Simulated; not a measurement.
# Zn8Se5S3: gaps at several levels of theory, part 2 of 4

Aim: the gap, band edges and levels at named points of Zn8Se5S3.

DFT PBEsol, scalar-relativistic, plane waves, PAW.

## 3. A loose first relaxation

input.yaml: that of step 2 with these lines changed.

```diff
@@ -34 +34,6 @@
   eigenvalues: true
+relax:
+  adjacent_minimum: "off"
+  f_tol: 0.05
+  max_steps: 80
+  cell: { stress_tol: 0.5 }
```

Launch:

```console
$ dft run input.yaml --threads 4 --pin off --max-ram 10240MiB --backend cpu --events-out ev --progress --plain --runs-dir out
```

Standard output:

```text
Warning: RAYON_NUM_THREADS=4 ignored (pool sized by the plan → 4); use --threads N
[... 8 set-up lines as earlier in the session ...]
Crystal: 16 atoms, lattice volume = 345.385 Å³
Basis set: ecut = 420 eV, 6735 PW (Γ), exchange–correlation on 108×108×108 points (8 copies of the dense FFT grid, shifted against one another)
Bands: 117, of which v1, the nominal top of the filled ones, is band 97 counted from 1 (96 counted from 0)
[... 2 set-up lines as earlier in the session ...]
k-points: 13 of 64 (time reversal used)
[... 13 set-up lines as earlier in the session ...]
SCF iter   1: F=—  HF=-56034.249965 eV  |F-HF|=—  |Δ(HF+E_count)|=         —  Δρ=4.66e-3  dr2=8.92e-2  ethr=1.77e-3  ⟨swp⟩=8.8  Hψ=7009  notcnv=0  defer=2
preconditioner: auto → Resta (q_TF=auto, 2.478 Å⁻¹)  ε∞=6.0  [insulator: Δε(μ)=1.408 eV  Ē_g=10.745 eV  σ=0.100 eV  W_gap=1.00  n_scr=88 (ndim 8)  ℏωp=24.0 eV  f_vac=0.085  D(μ)=0.00/eV (n_scr^D=0)  ε∞_Penn≈6.0]
SCF iter   2: F=—  HF=-56034.225395 eV  |F-HF|=—  |Δ(HF+E_count)|=   2.46e-2  Δρ=1.62e-3  dr2=1.76e-2  ethr=4.60e-5  ⟨swp⟩=2.0  Hψ=2557  notcnv=0  defer=2
SCF iter   3: F=—  HF=-56034.222210 eV  |F-HF|=—  |Δ(HF+E_count)|=   3.19e-3  Δρ=1.27e-3  dr2=4.46e-3  ethr=9.06e-6  ⟨swp⟩=2.0  Hψ=2233  notcnv=0  defer=2
SCF iter   4: F=—  HF=-56034.220943 eV  |F-HF|=—  |Δ(HF+E_count)|=   1.27e-3  Δρ=3.88e-4  dr2=6.58e-4  ethr=2.30e-6  ⟨swp⟩=2.0  Hψ=2147  notcnv=0  defer=2
SCF iter   5: F=—  HF=-56034.221178 eV  |F-HF|=—  |Δ(HF+E_count)|=   2.35e-4  Δρ=1.14e-4  dr2=6.41e-5  ethr=3.39e-7  ⟨swp⟩=2.0  Hψ=2293  notcnv=0  defer=2
SCF iter   6: F=—  HF=-56034.221188 eV  |F-HF|=—  |Δ(HF+E_count)|=   1.05e-5  Δρ=4.80e-5  dr2=7.36e-6  ethr=3.30e-8  ⟨swp⟩=2.0  Hψ=2618  notcnv=0  defer=2
SCF iter   7: F=—  HF=-56034.221196 eV  |F-HF|=—  |Δ(HF+E_count)|=   7.34e-6  Δρ=3.31e-5  dr2=2.32e-6  ethr=3.79e-9  ⟨swp⟩=2.0  Hψ=2618  notcnv=0  defer=2
SCF iter   8: F=—  HF=-56034.221195 eV  |F-HF|=—  |Δ(HF+E_count)|=   7.15e-7  Δρ=9.46e-6  dr2=2.24e-7  ethr=1.20e-9  ⟨swp⟩=2.0  Hψ=2189  notcnv=0  defer=2
SCF iter   9: F=-56034.221195 eV  HF=-56034.221195 eV  |F-HF|=1.70e-8  |Δ(HF+E_count)|=   3.93e-7  Δρ=3.00e-6  dr2=2.52e-8  ethr=5.15e-11  ⟨swp⟩=10.2  Hψ=7474  notcnv=0
SCF 1 converged in 9 iterations: F = -56034.221195 eV  dr2 = 2.52e-8
relax step   1: F+E_penalty+E_count = -56034.22119532 eV  Δ(F+E_penalty+E_count) = +0.000e0 eV  max|allowed force component| = 6.711e-1 eV/Å  Δτ_max = 0.0000 Å  P = -1.163 GPa  Ω = 345.385 Å³  (9 SCF iters, dr2 threshold 1.00e-7 eV, accepted)
Crystal: 16 atoms, lattice volume = 340.986 Å³
Basis set: ecut = 420 eV, 6615 PW (Γ), exchange–correlation on 108×108×108 points (8 copies of the dense FFT grid, shifted against one another)
Initial density: handed on by an earlier stage of this run
Initial wavefunctions: those handed on with the density
iter 1 solved again at ethr=2.64e-5 eV; its pass at ethr=3.10e-3 eV (dr2=5.12e-2 eV) is discarded
SCF iter   1: F=—  HF=-56034.406375 eV  |F-HF|=—  |Δ(HF+E_count)|=         —  Δρ=4.27e-3  dr2=5.28e-2  ethr=2.64e-5  ⟨swp⟩=2.5  Hψ=6495  notcnv=0
preconditioner: auto → Resta (q_TF=auto, 2.484 Å⁻¹)  ε∞=6.0  [insulator: Δε(μ)=1.444 eV  Ē_g=10.835 eV  σ=0.100 eV  W_gap=1.00  n_scr=88 (ndim 8)  ℏωp=24.1 eV  f_vac=0.067  D(μ)=0.00/eV (n_scr^D=0)  ε∞_Penn≈6.0]
SCF iter   2: F=—  HF=-56034.391594 eV  |F-HF|=—  |Δ(HF+E_count)|=   1.48e-2  Δρ=2.06e-3  dr2=1.21e-2  ethr=2.64e-5  ⟨swp⟩=2.8  Hψ=2408  notcnv=0
SCF iter   3: F=—  HF=-56034.388171 eV  |F-HF|=—  |Δ(HF+E_count)|=   3.42e-3  Δρ=6.25e-4  dr2=1.90e-3  ethr=6.23e-6  ⟨swp⟩=2.0  Hψ=2353  notcnv=0
SCF iter   4: F=—  HF=-56034.387645 eV  |F-HF|=—  |Δ(HF+E_count)|=   5.26e-4  Δρ=3.23e-4  dr2=7.43e-4  ethr=9.79e-7  ⟨swp⟩=2.0  Hψ=2353  notcnv=0
SCF iter   5: F=—  HF=-56034.387431 eV  |F-HF|=—  |Δ(HF+E_count)|=   2.13e-4  Δρ=1.19e-4  dr2=1.20e-4  ethr=3.83e-7  ⟨swp⟩=2.1  Hψ=2171  notcnv=0
SCF iter   6: F=—  HF=-56034.387407 eV  |F-HF|=—  |Δ(HF+E_count)|=   2.39e-5  Δρ=3.45e-5  dr2=9.20e-6  ethr=6.19e-8  ⟨swp⟩=2.0  Hψ=2644  notcnv=0
SCF iter   7: F=-56034.387406 eV  HF=-56034.387406 eV  |F-HF|=2.85e-7  |Δ(HF+E_count)|=   1.19e-6  Δρ=1.72e-5  dr2=1.11e-6  ethr=8.25e-10  ⟨swp⟩=5.4  Hψ=7471  notcnv=0
SCF 2 converged in 7 iterations: F = -56034.387406 eV  dr2 = 1.11e-6
relax step   2: F+E_penalty+E_count = -56034.38740595 eV  Δ(F+E_penalty+E_count) = -1.662e-1 eV  max|allowed force component| = 2.688e-1 eV/Å  Δτ_max = 0.0508 Å  P = -0.498 GPa  Ω = 340.986 Å³  energy of the carried Pulay correction = +1.458e-3 eV  (7 SCF iters, dr2 threshold 1.60e-6 eV, accepted)
Crystal: 16 atoms, lattice volume = 337.785 Å³
iter 1 solved again at ethr=1.29e-5 eV; its pass at ethr=3.10e-3 eV (dr2=2.50e-2 eV) is discarded
SCF iter   1: F=—  HF=-56034.428677 eV  |F-HF|=—  |Δ(HF+E_count)|=         —  Δρ=2.94e-3  dr2=2.60e-2  ethr=1.29e-5  ⟨swp⟩=2.2  Hψ=6445  notcnv=0
preconditioner: auto → Resta (q_TF=auto, 2.487 Å⁻¹)  ε∞=6.0  [insulator: Δε(μ)=1.401 eV  Ē_g=10.864 eV  σ=0.100 eV  W_gap=1.00  n_scr=88 (ndim 8)  ℏωp=24.2 eV  f_vac=0.065  D(μ)=0.00/eV (n_scr^D=0)  ε∞_Penn≈6.0]
SCF iter   2: F=—  HF=-56034.421494 eV  |F-HF|=—  |Δ(HF+E_count)|=   7.18e-3  Δρ=1.41e-3  dr2=5.87e-3  ethr=1.29e-5  ⟨swp⟩=2.7  Hψ=2235  notcnv=0
SCF iter   3: F=—  HF=-56034.419804 eV  |F-HF|=—  |Δ(HF+E_count)|=   1.69e-3  Δρ=3.72e-4  dr2=7.80e-4  ethr=3.02e-6  ⟨swp⟩=2.0  Hψ=2353  notcnv=0
SCF iter   4: F=—  HF=-56034.419608 eV  |F-HF|=—  |Δ(HF+E_count)|=   1.96e-4  Δρ=2.42e-4  dr2=3.25e-4  ethr=4.02e-7  ⟨swp⟩=2.0  Hψ=2353  notcnv=0
SCF iter   5: F=—  HF=-56034.419516 eV  |F-HF|=—  |Δ(HF+E_count)|=   9.14e-5  Δρ=9.16e-5  dr2=6.05e-5  ethr=1.67e-7  ⟨swp⟩=2.0  Hψ=2275  notcnv=0
SCF iter   6: F=—  HF=-56034.419503 eV  |F-HF|=—  |Δ(HF+E_count)|=   1.38e-5  Δρ=2.36e-5  dr2=4.43e-6  ethr=3.12e-8  ⟨swp⟩=2.0  Hψ=2782  notcnv=0
SCF iter   7: F=-56034.419502 eV  HF=-56034.419502 eV  |F-HF|=1.12e-8  |Δ(HF+E_count)|=   6.76e-7  Δρ=8.65e-6  dr2=3.78e-7  ethr=8.25e-10  ⟨swp⟩=7.5  Hψ=7007  notcnv=0
SCF 3 converged in 7 iterations: F = -56034.419502 eV  dr2 = 3.78e-7
relax step   3: F+E_penalty+E_count = -56034.41950192 eV  Δ(F+E_penalty+E_count) = -3.210e-2 eV  max|allowed force component| = 2.371e-2 eV/Å  Δτ_max = 0.0337 Å  P = +0.085 GPa  Ω = 337.785 Å³  energy of the carried Pulay correction = +2.530e-3 eV  (7 SCF iters, dr2 threshold 1.60e-6 eV, accepted)
Initial wavefunctions: pseudopotential atomic-orbital guess (no wavefunctions were taken with the density)
iter 1 solved again at ethr=3.28e-8 eV; its pass at ethr=3.10e-3 eV (dr2=6.36e-5 eV) is discarded
SCF iter   1: F=—  HF=-56034.416937 eV  |F-HF|=—  |Δ(HF+E_count)|=         —  Δρ=3.27e-5  dr2=1.28e-6  ethr=3.28e-8  ⟨swp⟩=3.1  Hψ=11275  notcnv=0
preconditioner: auto → Resta (q_TF=auto, 2.487 Å⁻¹)  ε∞=6.0  [insulator: Δε(μ)=1.379 eV  Ē_g=10.858 eV  σ=0.100 eV  W_gap=1.00  n_scr=88 (ndim 8)  ℏωp=24.2 eV  f_vac=0.066  D(μ)=0.00/eV (n_scr^D=0)  ε∞_Penn≈6.0]
SCF iter   2: F=—  HF=-56034.416903 eV  |F-HF|=—  |Δ(HF+E_count)|=   3.47e-5  Δρ=4.38e-5  dr2=3.28e-6  ethr=6.60e-10  ⟨swp⟩=2.0  Hψ=2548  notcnv=0
SCF iter   3: F=—  HF=-56034.416903 eV  |F-HF|=—  |Δ(HF+E_count)|=   5.06e-8  Δρ=9.07e-6  dr2=1.83e-7  ethr=6.60e-10  ⟨swp⟩=2.0  Hψ=2353  notcnv=0
SCF iter   4: F=—  HF=-56034.416903 eV  |F-HF|=—  |Δ(HF+E_count)|=   1.81e-7  Δρ=2.13e-6  dr2=2.48e-8  ethr=9.46e-11  ⟨swp⟩=2.0  Hψ=2360  notcnv=0
SCF iter   5: F=-56034.416903 eV  HF=-56034.416903 eV  |F-HF|=2.58e-9  |Δ(HF+E_count)|=   2.63e-8  Δρ=1.06e-6  dr2=7.92e-9  ethr=8.25e-12  ⟨swp⟩=6.0  Hψ=6095  notcnv=0
SCF 4 converged in 5 iterations: F = -56034.416903 eV  dr2 = 7.92e-9
relax step   4: F+E_penalty+E_count = -56034.41690256 eV  Δ(F+E_penalty+E_count) = +2.599e-3 eV  max|allowed force component| = 2.374e-2 eV/Å  Δτ_max = 0.0000 Å  P = +0.085 GPa  Ω = 337.785 Å³  stress off target by 9.33e-2 GPa  SCF on the basis re-selected at this cell (its energy is not comparable with the rows above)  (5 SCF iters)
basis re-selected at this cell: Δ(F+E_penalty+E_count) = +2.599e-3 eV, ΔP = +0.000 GPa vs the last step (what re-selecting the basis moved, of the pressure what is left beyond the Pulay correction that the steps carried, after the strain that the cell walked since its last selection, with what the two solves' SCF thresholds leave and, on support functions, any second-order correction that the steps lacked; it is no measure of the basis error at this ecutwfc). This SCF's stress stands 9.33e-2 GPa from its target on what of the cell is left free (relax.cell.stress_tol is 5.00e-1 GPa) and its largest allowed force component is 2.37e-2 eV/Å (relax.f_tol is 5.00e-2 eV/Å): within both
SCF converged after 5 iterations
Free energy (F): -56034.416903 eV
Harris-Foulkes:  -56034.416903 eV  (|F-HF|=2.58e-9)
Internal energy: -56034.416903 eV  (E = F + TS)
E sigma→0 (E₀):  -56034.416903 eV
Fermi energy:    7.440000 eV
--- Per-component energies (eV) ---
  E_band       = -1877.405928
  E_kinetic    = 1967.999672
  E_local      = -28678.956090  (includes V_loc(G=0)·N_el)
  E_nonlocal   = 2044.268335
  E_hartree    = 13028.895633
  E_xc         = -1892.306396
  E_vxc        = -1175.266695  (∫ρ·V_xc dr)
  E_paw        = -25418.392827  (= ΣΔE_a)
  E_vpaw       = -2093.237143  (= ΣTr[D̂ρ^β])
  E_aug_tail   = -0.005664  (compensation charges beyond the density's cutoff)
  E_ewald      = -17097.526504
  E_core_change = 11.606939  (= ΣΔE_core)
  E_smearing   = -0.000000  (= −TS)
  E_closure    = -0.000000  (closes the sum)
  Σ components = -56034.416903   (vs F -56034.416903, Δ=0.00e0)
--- Forces (eV/Å), atoms counted from 1 ---
  atom   1  Zn     0.00066480    -0.00066480    -0.02026477
  atom   2  Zn     0.00637605    -0.00637605    -0.00637605
  atom   3  Zn     0.00066480    -0.02026477    -0.00066480
  atom   4  Zn     0.02026477    -0.00066480    -0.00066480
  atom   5  Zn    -0.01999726     0.01617605     0.01617605
  atom   6  Zn    -0.01617605     0.01999726     0.01617605
  atom   7  Zn    -0.00292333     0.00292333     0.00292333
  atom   8  Zn    -0.01617605     0.01617605     0.01999726
  atom   9  S      0.02374231     0.00148053    -0.02374231
  atom  10  S     -0.00148053    -0.02374231    -0.02374231
  atom  11  S      0.02374231    -0.02374231     0.00148053
  atom  12  Se     0.00464399    -0.00464399    -0.00464399
  atom  13  Se    -0.01112976     0.01112976     0.01112976
  atom  14  Se    -0.00512317     0.00512317     0.00197016
  atom  15  Se    -0.00197016     0.00512317     0.00512317
  atom  16  Se    -0.00512317     0.00197016     0.00512317
  max |Σ_I F_I| component: 4.56e-7 eV/Å
--- Stress (GPa, compression-positive) ---
        0.085285       0.008048       0.008048
        0.008048       0.085285      -0.008048
        0.008048      -0.008048       0.085285
  P = ⅓ Tr σ = 0.0853 GPa (0.853 kbar)
--- Band table (eV; the first three rows and the last of 13) ---
  k-point 0: bands = ["-40.1632", "-40.1620", "-40.1620", "-40.1586", "-40.1586", "-40.1536", "-40.1514", "-40.1514", "-40.1492", "-40.1492", "-40.1156", "-40.1154", "-40.1154", "-40.1142", "-40.1142", "-40.1140", "-40.1092", "-40.1091", "-40.1091", "-40.1051", "-40.1049", "-40.1049", "-40.1007", "-40.1007", "-40.1004", "-6.7513", "-5.8723", "-5.8723", "-5.8669", "-5.8448", "-5.5545", "-5.5545", "-5.5391", "-0.0082", "-0.0082", "0.0127", "0.0137", "0.0137", "0.0507", "0.1391", "0.1520", "0.1520", "0.1701", "0.1701", "0.1724", "0.1996", "0.1996", "0.3468", "0.3470", "0.3470", "0.3667", "0.3667", "0.3695", "0.4415", "0.4415", "0.4916", "0.4916", "0.4992", "0.5137", "0.5141", "0.5141", "0.5458", "0.5458", "0.5711", "0.6112", "0.6112", "0.6635", "0.6696", "0.6696", "0.6715", "0.6935", "0.7207", "0.7207", "1.0743", "1.1952", "1.2131", "1.2131", "1.8194", "1.8194", "1.8411", "4.2044", "4.2412", "4.2412", "4.3354", "4.3354", "4.3800", "5.5863", "5.5863", "5.6492", "5.6492", "5.7499", "5.8236", "5.8929", "5.8929", "6.6556", "6.7479", "6.7479", "8.1271", "9.3445", "9.3445", "9.3889", "9.4448", "9.4808", "9.6245", "9.6245", "10.2111", "10.2264", "10.2264", "12.5445", "12.5445", "12.5728", "13.0579", "13.0865", "13.0865", "13.1037", "13.1037", "13.1125"]
  k-point 1: bands = ["-40.1632", "-40.1620", "-40.1620", "-40.1586", "-40.1586", "-40.1536", "-40.1514", "-40.1514", "-40.1492", "-40.1492", "-40.1156", "-40.1155", "-40.1154", "-40.1142", "-40.1142", "-40.1141", "-40.1092", "-40.1091", "-40.1091", "-40.1051", "-40.1049", "-40.1049", "-40.1007", "-40.1006", "-40.1004", "-6.6391", "-6.0158", "-5.8373", "-5.8297", "-5.8127", "-5.6058", "-5.6006", "-5.5898", "0.0020", "0.0196", "0.0292", "0.0334", "0.0430", "0.0684", "0.1317", "0.1493", "0.1609", "0.1687", "0.1853", "0.1861", "0.2017", "0.2199", "0.2782", "0.3148", "0.3150", "0.3396", "0.3520", "0.3568", "0.3810", "0.4180", "0.4323", "0.4531", "0.4667", "0.4860", "0.4886", "0.5053", "0.5128", "0.5217", "0.5431", "0.5548", "0.5824", "0.5926", "0.6361", "0.6442", "0.6549", "0.6748", "0.6937", "0.6964", "1.3893", "1.4632", "1.4724", "1.9541", "1.9867", "1.9903", "2.0778", "3.9391", "3.9701", "4.0469", "4.4055", "4.4683", "4.5197", "4.8938", "5.0298", "5.1639", "5.3753", "5.4507", "5.5085", "5.5281", "5.8463", "5.9239", "6.5085", "6.5789", "9.0315", "9.4614", "9.8632", "9.9634", "9.9938", "10.1404", "10.1619", "10.2497", "10.8517", "10.8656", "10.8771", "12.3972", "12.5581", "12.5756", "12.6901", "12.8138", "12.8424", "13.2018", "13.2138", "13.6286"]
  k-point 2: bands = ["-40.1632", "-40.1620", "-40.1620", "-40.1586", "-40.1586", "-40.1536", "-40.1514", "-40.1514", "-40.1492", "-40.1492", "-40.1155", "-40.1155", "-40.1154", "-40.1142", "-40.1142", "-40.1141", "-40.1092", "-40.1091", "-40.1091", "-40.1051", "-40.1050", "-40.1049", "-40.1007", "-40.1006", "-40.1005", "-6.3520", "-6.3406", "-5.7782", "-5.7543", "-5.7347", "-5.6909", "-5.6831", "-5.6707", "0.0223", "0.0415", "0.0437", "0.0762", "0.0800", "0.0938", "0.1006", "0.1210", "0.1576", "0.1811", "0.1853", "0.1971", "0.2140", "0.2212", "0.2463", "0.2617", "0.2664", "0.2909", "0.3400", "0.3467", "0.3514", "0.3734", "0.4035", "0.4096", "0.4464", "0.4674", "0.4790", "0.4956", "0.5137", "0.5149", "0.5336", "0.5454", "0.5646", "0.5801", "0.6281", "0.6368", "0.6510", "0.6648", "0.6818", "0.6819", "1.8354", "1.8785", "1.8821", "1.9331", "2.0245", "2.0424", "3.4646", "3.5269", "3.8439", "3.9784", "4.1198", "4.2076", "4.2387", "4.2723", "4.7398", "4.7840", "4.9261", "4.9594", "5.0302", "5.2022", "6.0200", "6.1510", "6.2699", "6.2832", "9.4845", "9.6311", "10.3637", "10.4182", "10.4434", "10.5128", "10.5667", "10.5902", "11.9760", "12.0190", "12.1908", "12.4154", "12.6162", "12.6245", "13.1477", "13.1746", "13.2017", "13.2637", "13.2680", "13.3286"]
  k-point 12: bands = ["-40.1632", "-40.1620", "-40.1620", "-40.1586", "-40.1586", "-40.1536", "-40.1514", "-40.1514", "-40.1492", "-40.1492", "-40.1156", "-40.1154", "-40.1154", "-40.1142", "-40.1142", "-40.1140", "-40.1092", "-40.1091", "-40.1091", "-40.1051", "-40.1049", "-40.1049", "-40.1007", "-40.1007", "-40.1004", "-6.3634", "-6.3293", "-5.7782", "-5.7782", "-5.7207", "-5.6925", "-5.6705", "-5.6705", "0.0199", "0.0199", "0.0360", "0.0632", "0.0632", "0.1059", "0.1243", "0.1723", "0.1723", "0.1923", "0.1929", "0.1929", "0.2004", "0.2028", "0.2028", "0.3064", "0.3139", "0.3139", "0.3349", "0.3387", "0.3387", "0.3677", "0.3893", "0.3893", "0.4329", "0.4329", "0.4772", "0.4772", "0.4912", "0.5389", "0.5389", "0.5608", "0.5939", "0.5942", "0.5942", "0.6334", "0.6334", "0.6748", "0.6857", "0.6857", "1.8038", "1.8748", "1.8748", "2.0072", "2.0363", "2.0363", "3.4228", "3.6526", "3.8897", "3.8897", "4.1367", "4.1860", "4.1860", "4.2274", "4.5764", "4.7422", "4.7422", "5.2236", "5.2236", "5.2549", "5.8799", "5.8799", "6.4519", "6.4519", "9.3737", "9.8165", "10.2869", "10.3439", "10.3439", "10.6106", "10.6704", "10.6704", "12.1360", "12.1360", "12.1656", "12.3837", "12.4675", "12.4675", "13.0696", "13.0696", "13.1041", "13.3658", "13.3658", "13.5025"]
--- Relaxed structure (3 steps of the walk, 3 accepted, 1 SCFs on fresh bases) ---
  F+E_penalty+E_count = -56034.41690256 eV   max|allowed force component| = 2.374e-2 eV/Å   (the final SCF, on the basis selected at the relaxed cell)
  cell:  # Å, volume = 337.7853 Å³
    - [-5.530103473942519, 0.0049965529466782415, 5.530103473942519]
    - [-5.5251069209958406, -5.5251069209958406, -9.974659986866641e-18]
    - [5.637851296924623e-18, -5.5251069209958406, 5.5251069209958406]
  atoms:
    - { symbol: Zn, position: [0.008091421015245391, 0.49244993904139617, 0.007008700901962289] }
    - { symbol: Zn, position: [0.010428512533113096, -0.003476170844371034, -0.003476170844371032] }
    - { symbol: Zn, position: [0.008091421015245404, 0.49244993904139606, 0.4924499390413961] }
    - { symbol: Zn, position: [0.008091421015245404, 0.007008700901962317, 0.4924499390413961] }
    - { symbol: Zn, position: [0.48800737032115216, 0.5032252409210402, 0.0043836943789038185] }
    - { symbol: Zn, position: [0.4880073703211521, 0.004383694378903874, 0.004383694378903874] }
    - { symbol: Zn, position: [0.49910003268043845, 0.5002999891065207, 0.5002999891065206] }
    - { symbol: Zn, position: [0.48800737032115216, 0.004383694378903846, 0.50322524092104] }
    - { symbol: S, position: [0.12443642167982281, 0.12507476186357408, 0.1250747618635741] }
    - { symbol: S, position: [0.12443642167982281, 0.625414054593029, 0.12507476186357414] }
    - { symbol: S, position: [0.12443642167982283, 0.12507476186357408, 0.625414054593029] }
    - { symbol: Se, position: [0.12312178033493404, 0.6256260732216887, 0.6256260732216887] }
    - { symbol: Se, position: [0.6265831073147674, 0.12447229756174405, 0.1244722975617441] }
    - { symbol: Se, position: [0.6263869760293619, 0.6250597187684512, 0.12349358643373554] }
    - { symbol: Se, position: [0.6263869760293619, 0.12349358643373554, 0.6250597187684513] }
    - { symbol: Se, position: [0.626386976029362, 0.6250597187684513, 0.6250597187684513] }
```

It took 62 s on 4 threads of Arm Neoverse V2, shared host; peak memory 1.3 GiB.

Step by step:

| step | energy from step 1 (eV/cell) | largest force component (eV/Å) | pressure (GPa) | volume (Å³) |
| --- | --- | --- | --- | --- |
| 1 | 0.0000 | 0.6711 | -1.16 | 345.38 |
| 2 | -0.1662 | 0.2688 | -0.50 | 340.99 |
| 3 | -0.1983 | 0.0237 | 0.08 | 337.79 |
| 4 | -0.1957 | 0.0237 | 0.09 | 337.79 |

Step 1 is the start. Step 4 repeats the geometry before it on a plane-wave basis chosen anew for that cell, so its energy need not be comparable with the rows above.

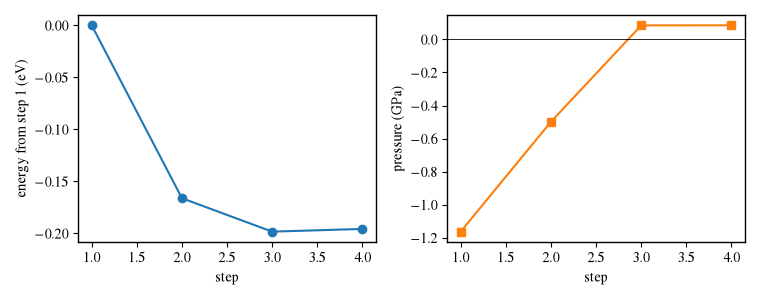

Energy and pressure along the relaxation.

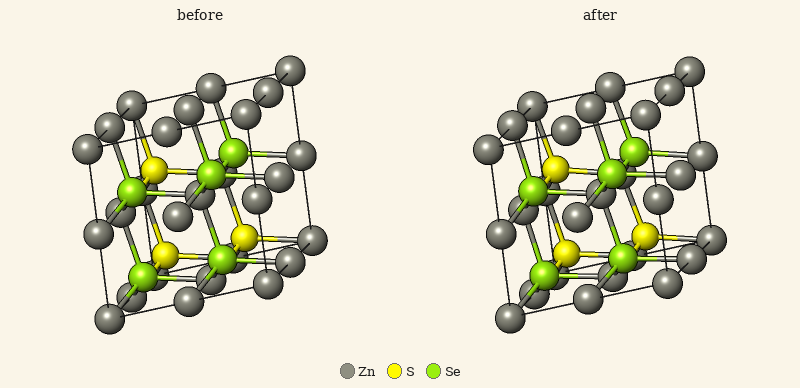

The structure before (left) and after (right) the relaxation, drawn at the same scale.

|  | before | after | change |
| --- | --- | --- | --- |
| a (Å) | 7.875 | 7.821 | -0.7 % |
| b (Å) | 7.875 | 7.814 | -0.8 % |
| c (Å) | 7.875 | 7.814 | -0.8 % |
| β (°) | 60.00 | 60.03 | 0.0 % |
| γ (°) | 60.00 | 60.03 | 0.0 % |
| volume (Å³/atom) | 21.59 | 21.11 | -2.2 % |
| shortest distance (Å) | 2.411 | 2.323 | -3.7 % |
| space group (0.01 Å) | R3m | R3m | same |

The run keeps the 6 symmetry operations of the start, so it could not have lowered the symmetry.

(Continued in part 3 of 4.)
